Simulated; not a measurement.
## Electronic structure of CH2BrClGe (SMILES [Cl][Ge-]1[CH2][Br+]1) in real space

Input

```
crystal:
  periodic: [false, false, false]
  atoms:
    - {symbol: C, position_ang: [-0.060850, -0.983621, -0.054934]}
    - {symbol: Br, position_ang: [0.677147, 0.243281, 1.327127]}
    - {symbol: Cl, position_ang: [-0.424443, 1.367019, -2.118814]}
    - {symbol: Ge, position_ang: [-1.489486, 0.411113, -0.411627]}
    - {symbol: H, position_ang: [-0.342752, -1.899425, 0.470499]}
    - {symbol: H, position_ang: [0.727165, -1.142786, -0.794151]}
basis:
  gaussian: {orbitals: def2-TZVPD}
hamiltonian: {xc: {name: PBE0}}
output: {forces: true, orbitals: {seedname: orbitals}}
```

Run with:

```sh
dft run input.yaml --threads 1 --pin off --max-ram 2610MiB --events-out events.jsonl --progress --plain --runs-dir runs
```

Geometry: PBE0-D3(BJ)/pcseg-1.

Computed with isolated molecule in a Gaussian basis; Kohn-Sham density functional theory, functional PBE0.

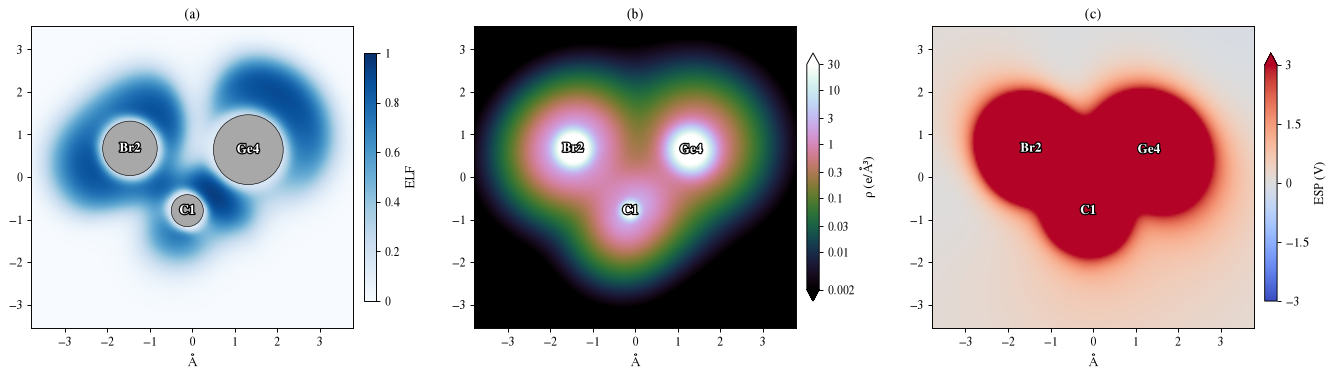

Figure 1. (a) ELF; (b) total electron density; (c) electrostatic potential on the plane of atoms C1, Br2 and Ge4. Grey discs cover the atomic cores in the ELF map.

Read the bonding off the picture.

The section cuts through C, Br and Ge sites.
C–Br (1.99 Å): ρ at the midpoint is about 0.95 e/Å³; the ELF peaks at about 0.80 between the atoms; a shared electron pair.
C–Ge (2.03 Å): ρ at the midpoint is about 0.77 e/Å³; the ELF peaks at about 0.95 in the valence shell of C, 0.7 Å from its nucleus, and is about 0.70 at the midpoint.
Ge–Br (2.78 Å): ρ is about 0.28 e/Å³ halfway; the ELF peaks at about 0.65 in the valence shell of Br, 1.0 Å from its nucleus, and is about 0.30 at the midpoint.
The ELF also peaks beside Br2, away from the bonds: lone-pair regions.
The potential has no marked negative region in this plane.

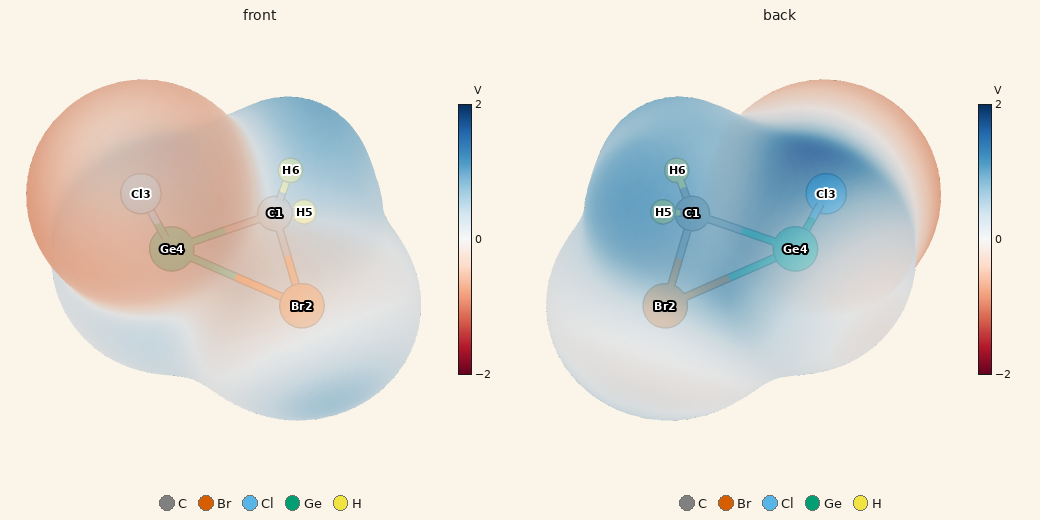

Figure 2. The molecular electrostatic potential painted on the density surface at 0.001 e/bohr³, seen from the front and from behind; red is negative and blue positive.

Which sites attract a positive test charge, and which a negative one?

A positive charge is drawn to the negative regions and a negative charge to the positive ones. The most negative region (about −0.8 V) lies over Cl3, the most positive (about +1.5 V) over Ge4.

What dipole moment does the calculation give?

Its dipole moment is 2.66 D.

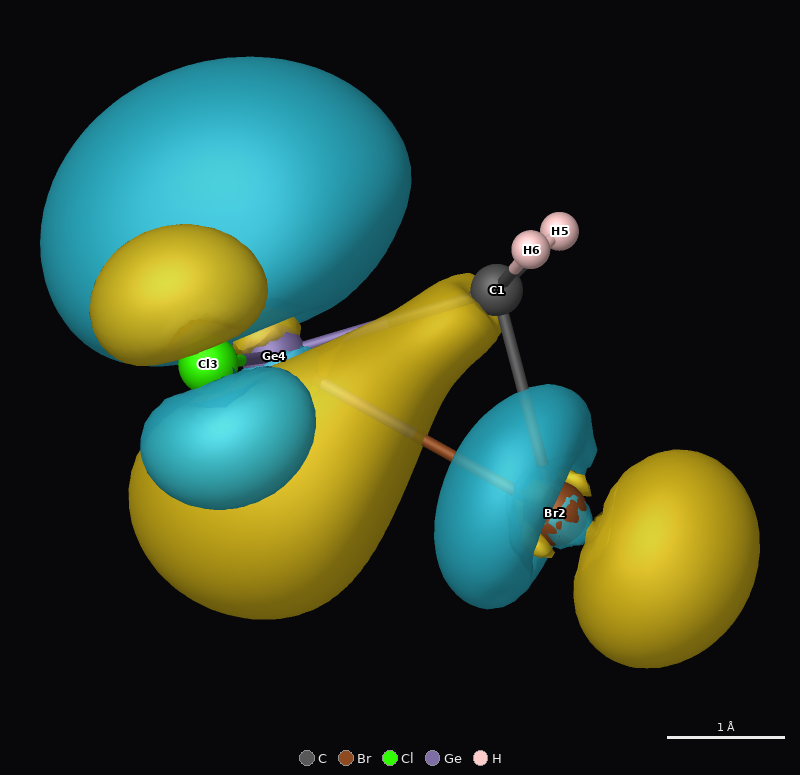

Figure 3. The LUMO at ±0.08 Å⁻³ᐟ² (yellow and cyan are the two phases), seen at a tilt.

What is the character of this orbital?

Its weight (Hirshfeld) is mainly on Ge4 (about 70 %), Br2 (about 15 %) and Cl3 (about 10 %). Its energy is −2.34 eV.

The run behind this (6 atoms in its input) took 36 s of wall time on one thread of Intel Xeon at 2.5 GHz (Skylake/Cascade Lake). The host was shared, so the time is rough. The program was a development build.
